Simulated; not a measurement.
## Ge: single-point calculation

Ge (Pm-3m, 1 atom in the cell), set up with DFT, r2SCAN, all-electron datasets made for the crystal.

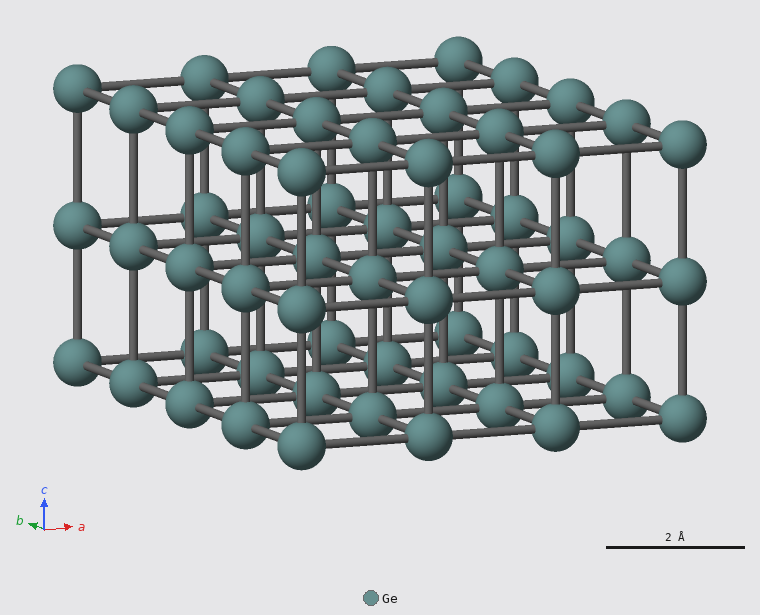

Figure 1. The structure as given in the input (ball-and-stick view of the cell of the calculation, repeated 3 × 4 × 2, seen slightly off an axis). An atom can appear more than once, as a periodic image. Near neighbours in the periodic cell (some may lie outside the picture): Ge has 6 Ge at 2.01 Å.

**The input**
```yaml
crystal:
  lattice:
    - [2.0122592912, 0.0, 0.0]
    - [0.0, 2.0122592912, 0.0]
    - [0.0, 0.0, 2.0122592912]
  atoms:
    - { symbol: Ge, position: [0.0, 0.0, 0.0] }
  symmetry: { detect: false }
kpoints:
  mp_grid: { grid: [15, 15, 15] }
scf:
  occupations: { method: fermi_dirac, width: 0.1 }
hamiltonian:
  xc: r2scan
  pseudopotentials: { kind: all_electron, datasets: crystal }
output:
  forces: true
  stress: true
  eigenvalues: true
```

Hardware: 1 thread of Arm Neoverse V2, 112 GiB of memory available, shared host.

Launched with:
```bash
dft run input.yaml --threads 1 --pin off --max-ram 2048MiB --backend cpu --events-out ev --progress --plain --runs-dir out
```

**What the program printed**
```
hamiltonian.pseudopotentials.datasets: crystal makes datasets for this crystal and solves the spheres of its atoms anew in each pass: cutoff 560.0 eV, the density's 3920.0 eV; recipe 59d95138aeb7.33.16, for an error of 0.50 meV an atom under PBE, 0.5 meV for the cell; an energy difference from a run of another recipe may be off by several times the error for the cell, under r2SCAN by more, where some 0.1 meV an atom stays at smaller errors; Ge in spheres of 1.005 Å, 22 of its electrons in bands
Engine: dft, aarch64-unknown-linux-gnu
Pseudopotentials: kind: all_electron
Pseudopotential: Ge, paw, valence charge 22, recommended cutoff 560 eV (normal), crystal/all_electron/r2scan/scalar/gaussian/Ge, Koelling and Harmon's equation, gaussian nucleus
Functional definition: r2SCAN
  parameter k0 = 0.174
  parameter k1 = 0.065
  parameter a1 = 4.9479
  exchange = r2scan_x(k0 = k0, k1 = k1, a1 = a1)
  correlation = r2scan_c
Error: memory limit exceeded: the `scf loop` phase needs 2.28 GiB against the run's memory maximum of 2.00 GiB; largest carriers: site augmentations 1.63 GiB, unmodelled-tail allowance 0.28 GiB, ion tables 0.21 GiB, wavefunctions 0.09 GiB, plane-wave basis 0.03 GiB; this run sums exchange and correlation above basis.xc_grid: 1 (its plan line states the level, which a resume's fixed deck keeps): xc box scratch, where this phase holds it, is freed by typing basis.xc_grid: 1 where that is served, the dense box, on which forces and the stress change with where the atoms sit on the grid; above 1 it holds sets of fields, each of the dense FFT grid's size, one where xc_sum_sets_ram_shed is told, and more where that grid is small for the threads, which a lower --threads can ease, or where more sets divide its points along the first axis more evenly among the threads; basis.xc_grid: 2 can take less where it holds more than four sets; beside a kernel that the sum folds it holds no such fields, which stand under nonlocal-correlation fold; on files that bring a core charge a lower level frees more under converged xc re-evaluation or converged xc re-evaluation excess, where this phase holds it, and far more under ion tables or, behind the SCF, source scf tables, which hold that charge on the exchange–correlation grid, the cube of the level in points for each point of the dense grid (where the key is left out runs that use forces, runs that use the stress, dielectric runs by a finite field, finite-displacement phonons, runs of phonons.displacement_patterns under a GGA or a meta-GGA, phonons by method: dfpt, dielectric runs by the response, runs on support functions, runs on PAW files under a meta-GGA or a hybrid on one, runs at kind: all_electron or under a hybrid on a GGA, runs under a text's formulas of a gradient, and runs on PAW files that evaluate rPW86 or Becke's exchange or LYP's correlation can take a finer level, which can go by the root key accuracy; a number is taken as typed; a frozen pass over a finer state takes that state's level too); a lower level also moves a phonon response's frequencies, a U that a linear-response series measures and a field's Born charges, by the response (dielectric, § Limitations, in the input reference) or by a finite field; with basis.ecutrho_ratio left out a phonons.method: dfpt run under a GGA can take a denser grid at level 1, and more memory; under checkpoint.post_process_only, output.atomic_orbital_hamiltonian's pass stands at its saved state's level: that level is lowered only in the run that saves the state, and a lower --threads takes less chiefly on a dense grid that is small for the threads; a later phase of this entry needs more than this one; wavefunction blocks cannot be spilled: a run that solves its atoms' spheres anew in each pass reads every wavefunction block at once
with nothing else changed it takes a maximum of at least 2.28 GiB, with nothing to spare, and 2.51 GiB leaves up to a tenth: --max-ram 2.51GiB where that set the maximum, else more of the term that did, and with no share typed, where 2.51 GiB is over 0.88 of the host's memory or its container's limit, a share of 0.88 or more that holds the maximum too (--max-ram-frac F), where one does; The budget is ten elevenths of this run's memory maximum, which was set by `override`, `--max-ram`. Only more of that lifts it, as far as the next of its terms, where there is one: `probe`, the memory found free on the host or within its container's limit (plus what this process already holds); `hard-limit-fraction`, `--max-ram-frac`'s share of the host's memory or its container's limit, at most the whole. Or run on fewer --threads (every phase holds memory for each worker), or reduce the deck (k-points, bands, cutoff, basis.xc_grid; a resume cannot: its deck is fixed); --dry-run prints the memory plan (there is none under scf.eigensolver.kind: dense, nor of a phonons: deck that is refused for the q-mesh of its integrals; under relax.cell it leaves out what runs after the relaxation; the manual's page Python interface lists what else it leaves out, under The engine at run.memory_plan())
```

**Outcome**

```tsv
quantity	value
outcome	refused by the program
space group (tolerance 0.01 Å)	Pm-3m (221)
```

**What went wrong**

Settings chosen away from the usual ones: crystal.symmetry = {"detect": false}, hamiltonian.xc = "r2scan". The program refused the input: “memory limit exceeded: the `scf loop` phase needs 2.28 GiB against the run's memory maximum of 2.00 GiB; largest carriers: site augmentations 1.63 GiB, unmodelled-tail allowance 0.28 GiB, ion tables 0.21 GiB, wavefunctions 0.09 GiB, plane-wave basis 0.03 GiB …”

The run behind this lasted 0.54 s of wall time on one thread of Arm Neoverse V2. The machine was shared, so the time is rough. The program was a development build.
